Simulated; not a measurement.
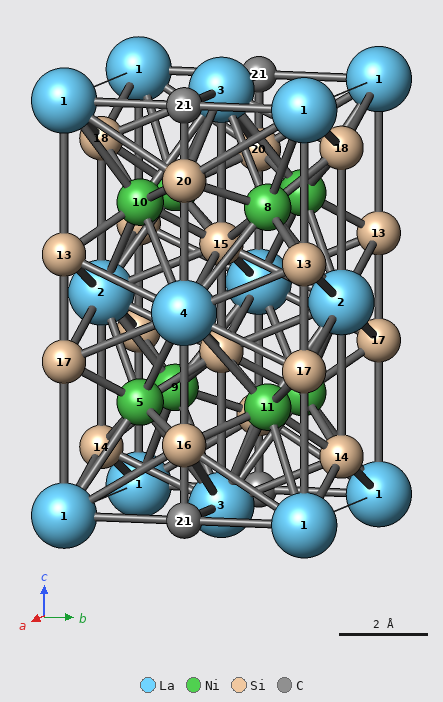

Figure 1. The structure as given in the input (ball-and-stick view of the cell of the calculation, seen slightly off an axis; atoms are numbered from 1 in the order of the input). An atom can appear more than once, as a periodic image.

Run report: La₄Ni₈Si₈C, single-point calculation (part 1 of 2)

La₄Ni₈Si₈C (defect cell, 21 atoms in the cell), computed with DFT, PBEsol, plane waves, PAW, spin-polarised.

Figures and captions count atoms from 1; the log counts them from 0 in places.

### Input file
```yaml
crystal:
  lattice:
    - [4.0692118859, -4.0692118859, 0.0]
    - [-4.0692118859, -4.0692118859, 0.0]
    - [0.0, 0.0, -9.5827560106]
  atoms:
    - { symbol: La, position: [0.0115262296, 0.0103268563, -0.0004587573], spin: 0.2 }
    - { symbol: La, position: [0.5112661327, 0.0099362646, 0.4995486299], spin: 0.2 }
    - { symbol: La, position: [0.5116593966, 0.510184389, -0.0004601808], spin: 0.2 }
    - { symbol: La, position: [0.0112880256, 0.5099609502, 0.4995497524], spin: 0.2 }
    - { symbol: Ni, position: [0.7459554966, 0.2446242294, 0.2588134083], spin: 0.2 }
    - { symbol: Ni, position: [0.2767773782, 0.2441388478, 0.7402715954], spin: 0.2 }
    - { symbol: Ni, position: [0.2772698697, 0.7759437093, 0.258831053], spin: 0.2 }
    - { symbol: Ni, position: [0.7454676607, 0.7754497646, 0.7402673364], spin: 0.2 }
    - { symbol: Ni, position: [0.2767807959, 0.2441323048, 0.2588218748], spin: 0.2 }
    - { symbol: Ni, position: [0.745955764, 0.2446290138, 0.7402801392], spin: 0.2 }
    - { symbol: Ni, position: [0.7454660814, 0.7754545011, 0.258826481], spin: 0.2 }
    - { symbol: Ni, position: [0.2772652144, 0.7759364221, 0.7402624347], spin: 0.2 }
    - { symbol: Si, position: [0.0111812739, 0.009778581, 0.6285968995], spin: 0.2 }
    - { symbol: Si, position: [0.5116687183, 0.0103301459, 0.1278012242], spin: 0.2 }
    - { symbol: Si, position: [0.5111067795, 0.509854825, 0.628595925], spin: 0.2 }
    - { symbol: Si, position: [0.0115354268, 0.5102130332, 0.1809215507], spin: 0.2 }
    - { symbol: Si, position: [0.0111828773, 0.0097777719, 0.370495166], spin: 0.2 }
    - { symbol: Si, position: [0.5116661123, 0.0103300503, 0.8712861359], spin: 0.2 }
    - { symbol: Si, position: [0.511107191, 0.5098537942, 0.37049361], spin: 0.2 }
    - { symbol: Si, position: [0.0115332136, 0.5102114912, 0.8181836954], spin: 0.2 }
    - { symbol: C, position: [0.0124821981, 0.5111577816, -0.0004499054], spin: 0.2 }
basis:
  ecutwfc: 420
  xc_grid: 2
  ecutrho_ratio: 9
kpoints:
  mp_grid: { grid: [4, 4, 2], shift: [0.5, 0.5, 0.5] }
hamiltonian:
  xc: pbesol
scf:
  occupations: { method: gaussian, width: 0.05 }
output:
  forces: true
  eigenvalues: true
magnetization:
  spin_polarized: true
```

Run on 8 threads of Arm Neoverse V1, 24 GiB of memory available, shared host.

Launch command:
```bash
dft run input.yaml --threads 8 --pin off --max-ram 14336MiB --backend cpu --events-out ev --progress --plain --runs-dir out
```

### The program's output
```
Warning: the atoms were moved onto the symmetric positions of the space group found under crystal.symmetry.tolerance 1.0e-5 (fractional; no operation is sought that the atoms, as they stand in a round, miss by more than twice it, and no atom is moved by as much as it), and the run uses the moved positions. Before a round's move an operation carried an atom to 1.37e-4 Å from where it should land, the largest such distance. Atom 2 (counting from 0) moved farthest, by 7.45e-5 Å; the longest move in fractions of the cell, of whichever atom, is 0.93 of the tolerance, in 1 round. To run the atoms as typed, lower crystal.symmetry.tolerance until the operations that they miss are no longer found, or set crystal.symmetry.detect: false (a key that needs symmetry detection or time reversal refuses this as the deck is read). The positions used, in the order of the run's atom list: position: [0.011520002369047655, 0.010328433380952427, -0.0004534253190476212]; position: [0.5112658917190476, 0.009936505580952347, 0.49954657468095237]; position: [0.5116578195190477, 0.5101906162309524, -0.0004534253190476349]; position: [0.011289180969047668, 0.5099597948309524, 0.49954657468095237]; position: [0.7459558190190476, 0.24462643288095234, 0.25881320923095236]; position: [0.2767803030190476, 0.2441365306059524, 0.7402692186809524]; position: [0.27726849694404765, 0.7759391108059525, 0.2588308838309524]; position: [0.7454659167440476, 0.7754509168809524, 0.7402692186809524]; position: [0.2767803030190476, 0.2441365306059524, 0.2588239306809524]; position: [0.7459558190190476, 0.24462643288095234, 0.7402799401309524]; position: [0.7454659167440476, 0.7754509168809524, 0.2588239306809524]; position: [0.27726849694404765, 0.7759391108059525, 0.7402622655309524]; position: [0.01118288566904762, 0.009777887780952399, 0.6285975868059523]; position: [0.5116634497690477, 0.010334063630952373, 0.12780411883095236]; position: [0.5111072739190476, 0.5098534995309524, 0.6285975868059523]; position: [0.011537984269047587, 0.5102085981309524, 0.18091550233095235]; position: [0.01118288566904762, 0.009777887780952399, 0.37049556255595234]; position: [0.5116634497690477, 0.010334063630952373, 0.8712890305309524]; position: [0.5111072739190476, 0.5098534995309524, 0.37049556255595234]; position: [0.011537984269047587, 0.5102085981309524, 0.8181776470309524]; position: [0.012484682919047634, 0.5111552967809524, -0.00045342531904761654];
Engine: dft, aarch64-unknown-linux-gnu
Pseudopotentials: kind: paw
Pseudopotential: La, paw, valence charge 11, recommended cutoff 420 eV (normal), La.paw
Pseudopotential: Ni, paw, valence charge 18, recommended cutoff 420 eV (normal), Ni.paw
Pseudopotential: Si, paw, valence charge 4, recommended cutoff 420 eV (normal), Si.paw
Pseudopotential: C, paw, valence charge 4, recommended cutoff 420 eV (normal), C.paw
Functional definition: PBEsol
  exchange = pbesol_x
  correlation = pbesol_c
Crystal: 21 atoms, lattice volume = 317.352 Å³
Basis set: ecut = 420 eV, 6213 PW (Γ), exchange–correlation on 120×120×200 points (8 copies of the dense FFT grid, shifted against one another)
Bands: 137, of which v1, the nominal top of the filled ones, is band 112 counted from 1 (111 counted from 0)
Symmetry: 4 space group operations
Space group: Amm2 (ITA 38), of the structure as read, at distance tolerance 6.8e-5 Å
Magnetic group: BNS 38.187 (UNI 285), of the structure as read, at distance tolerance 6.8e-5 Å
k-points: 6 of 32 (time reversal used)
Non-local potential: La, projectors of the file, l = 0: 3, l = 1: 2, l = 2: 2, l = 3: 3
Non-local potential: Ni, projectors of the file, l = 0: 3, l = 1: 2, l = 2: 3, l = 3: 1
Non-local potential: Si, projectors of the file, l = 0: 2, l = 1: 2, l = 2: 2
Non-local potential: C, projectors of the file, l = 0: 2, l = 1: 2, l = 2: 1
PAW form: soft (Blöchl's): semilocal exchange-correlation on the pseudo side does not see the compensation charge
PAW frozen core: La, regenerated for the run's functional, and the local potential with it (the file was generated under x = pbe(κ = 0.804, μ = 0.2195149727645171), c = pbe(β = 0.06672455060314922))
PAW frozen core: Ni, regenerated for the run's functional, and the local potential with it (the file was generated under x = pbe(κ = 0.804, μ = 0.2195149727645171), c = pbe(β = 0.06672455060314922))
PAW frozen core: Si, regenerated for the run's functional, and the local potential with it (the file was generated under x = pbe(κ = 0.804, μ = 0.2195149727645171), c = pbe(β = 0.06672455060314922))
PAW frozen core: C, regenerated for the run's functional, and the local potential with it (the file was generated under x = pbe(κ = 0.804, μ = 0.2195149727645171), c = pbe(β = 0.06672455060314922))
PAW one-centre angular grid: La, 590 points (default); XC on 64 Gauss nodes
PAW one-centre angular grid: Ni, 590 points (default); XC on 64 Gauss nodes
PAW one-centre angular grid: Si, 110 points (default); XC on 64 Gauss nodes
PAW one-centre angular grid: C, 110 points (default); XC on 64 Gauss nodes
Initial density: superposition of atomic densities (chi_scale 0.1, normalization cell, long waves kept (reshape's long-wave potential 0.16 eV rms))
Starting moments: Σ|m| = 4.2 μB on 21 of 21 sites
Initial wavefunctions: pseudopotential atomic-orbital guess
Functional: x = pbesol(κ = 0.804, μ = 0.12345679012345678), c = pbesol(β = 0.046)
SCF iter   1: F=—  HF=-76299.574964 eV  |F-HF|=—  |Δ(HF+E_count)|=         —  Δρ=9.04e-2 (↑6.18e-2 ↓9.04e-2)  dr2=7.94e1  dr2_m=8.10e-1  M=3.504 μB ∫|m|=3.567 μB  β_m=0.30  ethr=3.10e-3  ⟨swp⟩=6.8  Hψ=6713  notcnv=0
Mixer restart at iter 1: flushing history
preconditioner: auto → Resta (q_TF=auto, 2.574 Å⁻¹)  ε∞=16.2  [insulator: Δε(μ)=0.057 eV  Ē_g=6.594 eV  σ=0.050 eV  W_gap=0.55  n_scr=106 (ndim 8)  ℏωp=25.7 eV  f_vac=0.000  D(μ)=14.65/eV (n_scr^D=132)  ε∞_Penn≈16.2]
spin=Collinear: Resta preconditioning applied to the charge; magnetization (m = ρ↑ − ρ↓) channel mixes plain (no charge-response kernel on spin).
SCF iter   2: F=—  HF=-76291.267775 eV  |F-HF|=—  |Δ(HF+E_count)|=    8.31e0  Δρ=4.74e-2 (↑2.14e-2 ↓4.74e-2)  dr2=1.04e1  dr2_m=8.32e-1  M=0.389 μB ∫|m|=0.426 μB  β_m=0.26  ethr=3.10e-3  ⟨swp⟩=4.0  Hψ=4006  notcnv=0  defer=208
SCF iter   3: F=—  HF=-76299.911735 eV  |F-HF|=—  |Δ(HF+E_count)|=    8.64e0  Δρ=2.31e-2 (↑1.34e-2 ↓2.31e-2)  dr2=3.07e0  dr2_m=5.29e-1  M=0.374 μB ∫|m|=0.410 μB  β_m=0.51  ethr=3.10e-3  ⟨swp⟩=2.7  Hψ=2578  notcnv=0  defer=228
SCF iter   4: F=—  HF=-76315.153830 eV  |F-HF|=—  |Δ(HF+E_count)|=    1.52e1  Δρ=2.48e-2 (↑1.69e-2 ↓2.48e-2)  dr2=4.69e0  dr2_m=5.83e-2  M=0.151 μB ∫|m|=0.160 μB  β_m=0.58  ethr=1.37e-3  ⟨swp⟩=2.8  Hψ=2506  notcnv=0  defer=228
SCF iter   5: F=—  HF=-76318.664072 eV  |F-HF|=—  |Δ(HF+E_count)|=    3.51e0  Δρ=7.02e-3 (↑5.68e-3 ↓7.02e-3)  dr2=6.46e-1  dr2_m=1.91e-3  M=0.038 μB ∫|m|=0.048 μB  β_m=0.74  ethr=1.37e-3  ⟨swp⟩=3.0  Hψ=2554  notcnv=0  defer=228
SCF iter   6: F=—  HF=-76318.703082 eV  |F-HF|=—  |Δ(HF+E_count)|=   3.90e-2  Δρ=1.81e-3 (↑1.29e-3 ↓1.81e-3)  dr2=3.29e-2  dr2_m=3.57e-3  M=0.036 μB ∫|m|=0.046 μB  β_m=0.87  ethr=2.88e-4  ⟨swp⟩=3.3  Hψ=2618  notcnv=0  defer=240
SCF iter   7: F=—  HF=-76318.702796 eV  |F-HF|=—  |Δ(HF+E_count)|=   2.87e-4  Δρ=2.56e-3 (↑2.56e-3 ↓1.98e-3)  dr2=4.29e-2  dr2_m=7.57e-4  M=0.018 μB ∫|m|=0.026 μB  β_m=0.87  ethr=1.47e-5  ⟨swp⟩=2.0  Hψ=3045  notcnv=0  defer=240
SCF iter   8: F=—  HF=-76318.702957 eV  |F-HF|=—  |Δ(HF+E_count)|=   1.62e-4  Δρ=2.09e-3 (↑2.09e-3 ↓1.82e-3)  dr2=3.29e-2  dr2_m=2.71e-4  M=0.012 μB ∫|m|=0.017 μB  β_m=0.62  ethr=1.47e-5  ⟨swp⟩=2.0  Hψ=2952  notcnv=0  defer=240
SCF iter   9: F=—  HF=-76318.700935 eV  |F-HF|=—  |Δ(HF+E_count)|=   2.02e-3  Δρ=3.41e-4 (↑3.41e-4 ↓1.85e-4)  dr2=7.29e-4  dr2_m=3.35e-5  M=0.005 μB ∫|m|=0.009 μB  β_m=0.81  ethr=1.47e-5  ⟨swp⟩=2.0  Hψ=2309  notcnv=0  defer=240
SCF iter  10: F=—  HF=-76318.701723 eV  |F-HF|=—  |Δ(HF+E_count)|=   7.88e-4  Δρ=9.87e-5 (↑9.87e-5 ↓5.08e-5)  dr2=5.44e-5  dr2_m=2.10e-6  M=0.001 μB ∫|m|=0.002 μB  β_m=0.88  ethr=3.25e-7  ⟨swp⟩=2.0  Hψ=2984  notcnv=0  defer=240
SCF iter  11: F=—  HF=-76318.701748 eV  |F-HF|=—  |Δ(HF+E_count)|=   2.53e-5  Δρ=5.80e-5 (↑5.80e-5 ↓5.58e-5)  dr2=2.90e-5  dr2_m=5.72e-8  M=0.000 μB ∫|m|=0.001 μB  β_m=0.68  ethr=2.43e-8  ⟨swp⟩=2.0  Hψ=2504  notcnv=0  defer=240
SCF iter  12: F=—  HF=-76318.701747 eV  |F-HF|=—  |Δ(HF+E_count)|=   1.22e-6  Δρ=2.95e-5 (↑2.95e-5 ↓2.89e-5)  dr2=7.50e-6  dr2_m=2.31e-8  M=0.000 μB ∫|m|=0.000 μB  β_m=0.56  ethr=1.29e-8  ⟨swp⟩=2.0  Hψ=2296  notcnv=0  defer=240
SCF iter  13: F=—  HF=-76318.701746 eV  |F-HF|=—  |Δ(HF+E_count)|=   4.65e-7  Δρ=6.84e-6 (↑6.84e-6 ↓6.54e-6)  dr2=4.18e-7  dr2_m=4.38e-9  M=0.000 μB ∫|m|=0.000 μB  β_m=0.78  ethr=3.35e-9  ⟨swp⟩=2.0  Hψ=2636  notcnv=0  defer=240
SCF iter  14: F=—  HF=-76318.701746 eV  |F-HF|=—  |Δ(HF+E_count)|=   2.56e-8  Δρ=2.50e-6 (↑2.18e-6 ↓2.50e-6)  dr2=5.36e-8  dr2_m=2.17e-10  M=0.000 μB ∫|m|=0.000 μB  β_m=0.86  ethr=1.87e-10  ⟨swp⟩=2.0  Hψ=2572  notcnv=0  defer=240
SCF iter  15: F=-76318.701746 eV  HF=-76318.701746 eV  |F-HF|=8.55e-8  |Δ(HF+E_count)|=   1.03e-8  Δρ=3.30e-6 (↑3.30e-6 ↓2.94e-6)  dr2=8.51e-8  dr2_m=1.08e-10  M=0.000 μB ∫|m|=0.000 μB  ethr=2.39e-11  ⟨swp⟩=12.7  Hψ=9930  notcnv=0
SCF 1 converged in 15 iterations: F = -76318.701746 eV  dr2 = 8.51e-8
  greatest PAW one-centre occupation: 1.001 electrons in one spin orbital (limit 2), on the Ni atom at site 11 (counted from 0), in its partial waves of l = 1
```

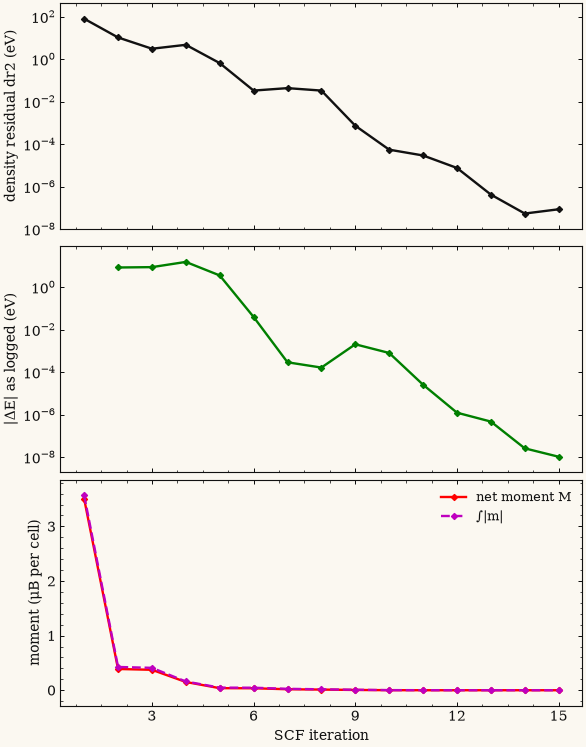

Figure 2. Convergence of the self-consistent field: density residual dr2, size of the energy change and magnetic moment against the SCF iteration. The residual falls almost steadily, with no more than small rises. The net moment goes from 3.5 to 0.0 μB per cell, and ∫|m| falls to zero.

```
WARN: the starting moments were not kept: the SCF closed with an absolute magnetisation of 3.2e-5 μB, where they sum to 4.2 μB in size (21 sites). That is at most 0.1 of that sum. Measured as dr2_m measures the in/out step, that magnetisation stands 1.2e-10 eV from none, at or under the dr2_threshold of 1.0e-7 eV: it is no larger than a step whose dr2_m would equal this threshold. The system may hold no moment; this SCF shows only that its start led to no more than that. To try another start: raise the starting moments (crystal.atoms[].spin, magnetization.per_species, magnetization.initial_magnetization, or on a non-collinear deck that types none of these the spinor_matrix: blocks that start its atoms; where the total moment is fixed, keep their sum and leave initial_magnetization as it is; typed ones take the place of any that the run laid by itself, positive ones on a crystal's lanthanoids without a Hubbard term where scf.initial_density.shell_occupations: [] is typed) or, if the notice of its spin-set hold's release reads "site moments contracting" or "site moments show no strong build", lengthen the hold (scf.mixing.spin_hold: { on: { confirm: 4 } }). Each may lead to a state that holds a moment. A second SCF, from the converged charge density, with the starting moments and any scf.initial_density.shell_occupations laid on it anew, would have followed, and was not run: the deck does not ask for one (magnetization.retry_lost_moments is false, the default). To let it run, set magnetization.retry_lost_moments: true and run the deck again, where that key's refused combinations let it; where memory then withholds it, that run's warning says so.
SCF converged after 15 iterations
Magnetization: 0.0000 μB (112.0000 up, 112.0000 down)
Absolute magnetization: 0.0000 μB (∫|ρ↑−ρ↓|, with the PAW one-centre terms)
Spin contamination: 0.0000 ħ² per cell (⟨S²⟩ above its minimum at these occupations)
```

Timing: the run behind this (21 atoms in its input) took 24 s on 8 threads of Arm Neoverse V1. The machine was shared, so the time is rough. The program was a development build.
